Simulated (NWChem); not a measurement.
## SOF₂: single-point calculation

System: SOF₂, SMILES O=S(F)F.
Method: CCSD/aug-cc-pVDZ, RHF (NWChem 7.3.0).

The geometry comes from this level: PBE0-D4/def2-TZVP.

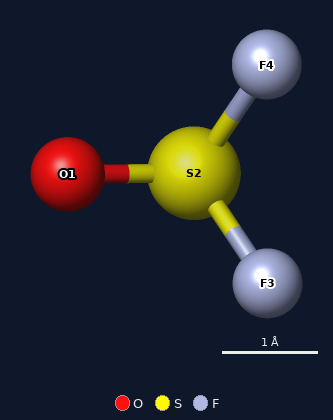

*The input geometry (ball-and-stick view, seen at a tilt; atoms are numbered from 1 in the order of the input).*

Bond lengths as drawn: F–S 1.59 Å and O–S 1.42 Å.

**Input file**
```
echo
start run
title "F2OS"
memory total 2200 mb
charge 0

geometry noautosym nocenter noautoz
O      0.932400     0.066600    -1.017800
S     -0.151300    -0.426200    -0.245700
F     -1.124400     0.804200     0.000400
F      0.343300    -0.444600     1.263100
end

basis spherical bse
* library aug-cc-pVDZ
end

scf
singlet
rhf
thresh 1e-08
maxiter 80
print low
end

ccsd
freeze core 8
maxiter 60
end

task ccsd energy
```

Hardware: 1 thread of Intel Xeon @ 2.50GHz (Skylake/Cascade Lake), 16 GiB of memory available, shared host.

Command:
```bash
nwchem run.nw > run.out
```

**The program's output**
```
============================== echo of input deck ==============================
echo
start run
title "F2OS"
memory total 2200 mb
charge 0

geometry noautosym nocenter noautoz
O      0.932400     0.066600    -1.017800
S     -0.151300    -0.426200    -0.245700
F     -1.124400     0.804200     0.000400
F      0.343300    -0.444600     1.263100
end

basis spherical bse
* library aug-cc-pVDZ
end

scf
singlet
rhf
thresh 1e-08
maxiter 80
print low
end

ccsd
freeze core 8
maxiter 60
end

task ccsd energy
================================================================================

             Northwest Computational Chemistry Package (NWChem) 7.3.0
             --------------------------------------------------------

           Job information
           ---------------

    nwchem branch   = 7.3.0
    use scalapack   = T
    input           = run.nw
    prefix          = run.
    data base       = ./run.db
    status          = startup
    nproc           =        1

           Memory information
           ------------------

    heap     =     72089600 doubles =      550.0 Mbytes
    stack    =     72089597 doubles =      550.0 Mbytes
    global   =    144179200 doubles =     1100.0 Mbytes (distinct from heap & stack)
    total    =    288358397 doubles =     2200.0 Mbytes
    verify   = yes
    hardfail = no

           Directory information
           ---------------------

  0 permanent = .
  0 scratch   = .

                                NWChem Input Module
                                -------------------

                                       F2OS
                                       ----

 Scaling coordinates for geometry "geometry" by  1.889725989
 (inverse scale =  0.529177249)

                             Geometry "geometry" -> ""
                             -------------------------

 Output coordinates in angstroms (scale by  1.889725989 to convert to a.u.)

  No.       Tag          Charge          X              Y              Z
 ---- ---------------- ---------- -------------- -------------- --------------
    1 O                    8.0000     0.93240000     0.06660000    -1.01780000
    2 S                   16.0000    -0.15130000    -0.42620000    -0.24570000
    3 F                    9.0000    -1.12440000     0.80420000     0.00040000
    4 F                    9.0000     0.34330000    -0.44460000     1.26310000

      Atomic Mass
      -----------

      O                 15.994910
      S                 31.972070
      F                 18.998400

 Effective nuclear repulsion energy (a.u.)     193.9295311800

            Nuclear Dipole moment (a.u.)
            ----------------------------
        X                 Y               Z
 ---------------- ---------------- ----------------
    -3.7633893063    -5.7636642652    -1.3267766166

            XYZ format geometry
            -------------------
     4
 geometry
 O                     0.93240000     0.06660000    -1.01780000
 S                    -0.15130000    -0.42620000    -0.24570000
 F                    -1.12440000     0.80420000     0.00040000
 F                     0.34330000    -0.44460000     1.26310000

 ==============================================================================
                                internuclear distances
 ------------------------------------------------------------------------------
       center one      |      center two      | atomic units |  angstroms
 ------------------------------------------------------------------------------
    2 S                |   1 O                |     2.68141  |     1.41894
    3 F                |   2 S                |     3.00066  |     1.58788
    4 F                |   2 S                |     3.00071  |     1.58791
 ------------------------------------------------------------------------------
                         number of included internuclear distances:          3
 ==============================================================================

 ==============================================================================
                                 internuclear angles
 ------------------------------------------------------------------------------
        center 1       |       center 2       |       center 3       |  degrees
 ------------------------------------------------------------------------------
    1 O                |   2 S                |   3 F                |   106.45
    1 O                |   2 S                |   4 F                |   106.45
    3 F                |   2 S                |   4 F                |    93.01
 ------------------------------------------------------------------------------
                            number of included internuclear angles:          3
 ==============================================================================

 Summary of "ao basis" -> "" (spherical)
 ------------------------------------------------------------------------------
       Tag                 Description            Shells   Functions and Types
 ---------------- ------------------------------  ------  ---------------------
 *                        aug-cc-pVDZ                 on all atoms

                      Basis "ao basis" -> "ao basis" (spherical)
                      -----
  [basis functions not shown]

 Summary of "ao basis" -> "ao basis" (spherical)
 ------------------------------------------------------------------------------
       Tag                 Description            Shells   Functions and Types
 ---------------- ------------------------------  ------  ---------------------
 O                        aug-cc-pVDZ                9       23   4s3p2d
 S                        aug-cc-pVDZ               11       27   5s4p2d
 F                        aug-cc-pVDZ                9       23   4s3p2d

                                 NWChem SCF Module
                                 -----------------

                                       F2OS

  ao basis        = "ao basis"
  functions       =    96
  atoms           =     4
  closed shells   =    21
  open shells     =     0
  charge          =   0.00
  wavefunction    = RHF
  input vectors   = atomic
  output vectors  = ./run.movecs
  use symmetry    = F
  symmetry adapt  = F

 Forming initial guess at       0.1s

 Starting SCF solution at       1.6s

       Final RHF  results
       ------------------

         Total SCF energy =   -671.238168669140
      One-electron energy =  -1315.014215328385
      Two-electron energy =    449.846515479244
 Nuclear repulsion energy =    193.929531180000

        Time for solution =     60.2s

                   Four-Index Transformation
                   -------------------------
          Number of basis functions:             96
          Number of shells:                      38
          Number of occupied orbitals:           21
          Number of occ. correlated orbitals:    13
          Block length:                          16
          Superscript MO index range:      9 -   21
          Subscript MO index range:        9 -   96
          MO coefficients read from:  ./run.movecs
          Number of operator matrices in core:  182
          Half-transformed integrals produced

     Pass:    1     Index range:    9  -   21     Time:      9.22
 ------------------------------------------
 MP2 Energy (coupled cluster initial guess)
 ------------------------------------------
 Reference energy:           -671.238168669140350
 MP2 Corr. energy:             -0.764216347684215
 Total MP2 energy:           -672.002385016824519

 ****************************************************************************
              the segmented parallel ccsd program:    1 nodes
 ****************************************************************************

 level of theory    ccsd
 number of core         8
 number of occupied    13
 number of virtual     75
 number of deleted      0
 total functions       96
 number of shells      38
 basis label          566

   ***** ccsd parameters *****
   iprt   =     0
   convi  =  0.100E-05
   maxit  =    60
   mxvec  =     5
 memory            144165740
  Using  1 OpenMP thread(s) in CCSD
  Failed reading restart vector from ./run.t2
  Using MP2 initial guess vector

 iter     correlation     delta       rms       T2     Non-T2      Main
             energy      energy      error      ampl     ampl      Block
                                                time     time      time
   1     -0.7409464021 -7.409D-01  3.119D-01    16.83     0.01    16.19
   2     -0.7670666702 -2.612D-02  1.906D-01    16.74     0.01    16.15
   3     -0.7640786485  2.988D-03  2.934D-02    16.70     0.01    16.11
   4     -0.7667970960 -2.718D-03  1.087D-02    16.79     0.02    16.18
   5     -0.7674828036 -6.857D-04  2.662D-03    16.66     0.01    16.08
   6     -0.7674961356 -1.333D-05  2.124D-04    16.57     0.01    15.98
   7     -0.7674854037  1.073D-05  2.581D-04    16.67     0.01    16.07
   8     -0.7674914451 -6.041D-06  1.821D-04    16.66     0.01    16.08
   9     -0.7674883153  3.130D-06  9.470D-06    16.75     0.01    16.16
  10     -0.7674889418 -6.265D-07  3.151D-06    16.71     0.01    16.12
  11     -0.7674896673 -7.255D-07  3.760D-06    16.77     0.01    16.17
  12     -0.7674898557 -1.884D-07  3.226D-06    16.72     0.01    16.13
  13     -0.7674899949 -1.392D-07  3.162D-07    16.60     0.01    16.02
                  *************converged*************

 -----------
 CCSD Energy
 -----------
 Reference energy:            -671.238168669140350
 CCSD corr. energy:             -0.767489994920362
 Total CCSD energy:           -672.005658664060661

 --------------------------------
 Spin Component Scaled (SCS) CCSD
 --------------------------------
 Same spin contribution:                 -0.187235003962719
 Same spin scaling factor:                1.130000000000000
 Opposite spin contribution:             -0.580254990957643
 Opposite spin scaling fact.:             1.270000000000000
 SCS-CCSD correlation energy:            -0.948499392994079
 Total SCS-CCSD energy:                -672.186668062134459

 routine      calls  cpu(0)   cpu-min  cpu-ave  cpu-max   i/o
 aoccsd          1     0.04     0.04     0.04     0.04    0.00
 iterdrv         1     0.05     0.05     0.05     0.05    0.00
 pampt          13     0.31     0.31     0.31     0.31    0.00
 t2pm           13     0.73     0.73     0.73     0.73    0.00
 sxy            13     1.47     1.47     1.47     1.47    0.00
 ints      7132801   170.80   170.80   170.80   170.80    0.00
 t2eri        9633    30.37    30.37    30.37    30.37    0.00
 idx2         9633     4.87     4.87     4.87     4.87    0.00
 idx34          13     0.44     0.44     0.44     0.44    0.00
 ht2pm          13     0.92     0.92     0.92     0.92    0.00
 itm            13     5.77     5.77     5.77     5.77    0.00
 pdiis          13     0.12     0.12     0.12     0.12    0.00
 Total               215.89   215.89   215.89   215.89    0.00

 Task  times  cpu:      288.5s     wall:      288.5s
 Total times  cpu:      288.5s     wall:      288.5s
```

**Key numbers**

| quantity | value |
| --- | --- |
| outcome | converged |
| total energy | −672.005659 hartree |
| SCF energy | −671.238169 hartree |
| MP2 energy | −672.002385 hartree |
| correlation energy | −0.767490 hartree |
| basis functions | 96 |
| wall time | 4.8 min |
| peak memory | 0.26 GiB |
